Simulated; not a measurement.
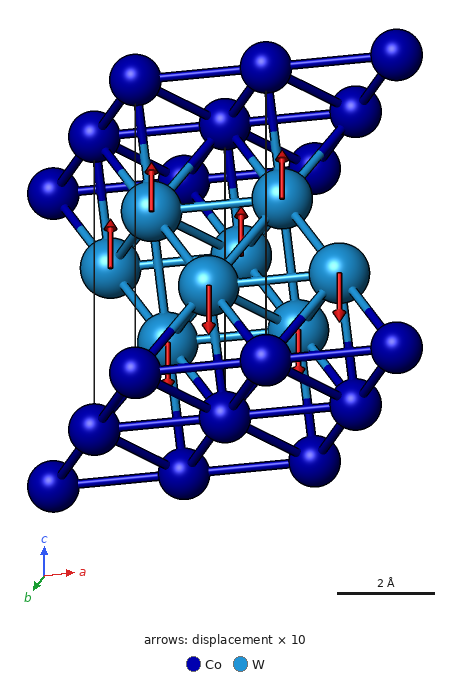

A relaxation of crystalline CoW₂ (a generated structure, set up in P-3m1) (coarse preliminary run). The starting structure is drawn; red arrows show the displacements (the part carried along by the change of the cell is left out), 10 times their true length.

The picture is a ball-and-stick view of the cell of the calculation, repeated 2 × 2 × 1 with one cell outlined, seen from a free direction.

These are results of DFT PBE, scalar-relativistic, plane waves, PAW, not measurements.

The input:
```yaml
crystal:
  lattice:
    - [2.77067149, 0.0, 0.0]
    - [-1.38533575, 2.3994719, 0.0]
    - [0.0, 0.0, 6.7867314]
  atoms:
    - { symbol: Co, position: [0.0, 0.0, 0.0], spin: 3.0 }
    - { symbol: W, position: [0.33333333, 0.66666667, 0.66666667] }
    - { symbol: W, position: [0.66666667, 0.33333333, 0.33333333] }
basis:
  ecutwfc: 420
kpoints:
  mp_grid: { grid: [6, 6, 4] }
hamiltonian:
  xc: pbe
scf:
  occupations: { method: gaussian, width: 0.1 }
  lower_state_search: "off"
output:
  forces: true
  stress: true
  eigenvalues: true
  populations: true
magnetization:
  spin_polarized: true
relax:
  adjacent_minimum: "off"
  f_tol: 0.04
  max_steps: 70
  cell: { stress_tol: 0.4 }
```

Run as
```bash
dft run input.yaml --threads 1 --pin off --max-ram 2560MiB --backend cpu --events-out ev --progress --plain --runs-dir out
```

Which element moves most?

Answer. Tungsten: up to 0.12 Å, against 0.00 Å for cobalt.

What happened in the run?

Answer. Over 4 accepted moves (5 points after the start) the energy falls by 118 meV per atom. Largest force component: 3.1 eV/Å at the start, 0.0033 eV/Å at the end. The pressure goes from −0.98 to −0.09 GPa. At 1 point the geometry stayed and the basis and grid were re-selected for the new cell (energy shift of 0.2 meV per atom at most each time). The largest moves relative to the cell, 0.12 Å, are those of W2 and W3. W3 goes along −c. Co stays in place. The drawn cell changes as follows: a = b 2.771 → 2.740 Å (−1.1 %), c 6.787 → 6.779 Å (−0.1 %); the volume changes by −2.3 %. Among the contacts that change: W2–W3 2.771 → 2.951 Å, Co1–W2 2.771 → 2.664 Å, Co1–Co1 2.771 → 2.740 Å, W2–W2 2.771 → 2.740 Å. The space group stays P-3m1 (No. 164).

Limits of the set-up: the k-point mesh is coarse for a cell with partly filled bands.

The PBE cell relaxation behind this (3 atoms in its input) took 31 s (wall time) on one thread of Arm Neoverse V1, with a peak memory of 0.35 GiB. The host was shared, and the program was a development build.
